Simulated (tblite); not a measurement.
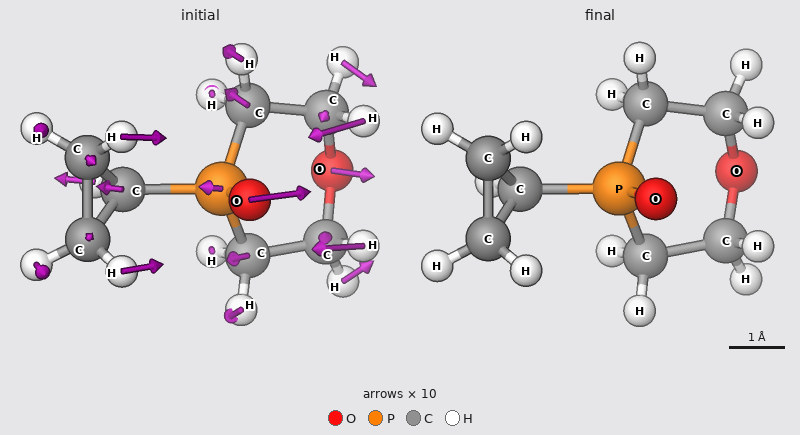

The structure of C$_{7}$H$_{13}$O$_{2}$P before (left) and after (right) a relaxation, at one scale. The purple arrows give the displacements, magnified 10 times.

Style: ball-and-stick. Shown at a tilt.

Theory: GFN2-xTB geometry optimisation, gas phase in tblite 0.8.0. 

Question: Describe what moved and what it gained.

Answer: After 57 geometry steps the energy has fallen by 0.306 eV. The atom that moves furthest after the best rigid fit is an H atom (0.14 Å). By element the largest moves are H 0.14 Å, O 0.13 Å, C 0.07 Å, P 0.05 Å. Near-neighbour distances that change, for instance: C–P 1.772 → 1.839 Å, C–O 1.436 → 1.407 Å, C–C 1.513 → 1.489 Å, O–P 1.490 → 1.467 Å. Bond angles that change, for instance: O–P–C 105.8° → 114.7°, P–C–C 119.6° → 115.1°, P–C–C 118.9° → 115.1°.

Time and hardware: the GFN2-xTB geometry optimisation behind this (23 atoms in its input) took 0.64 s of wall time on one thread of Intel Xeon 6975P-C, with a peak memory of 0.18 GiB. The host was shared with other jobs.
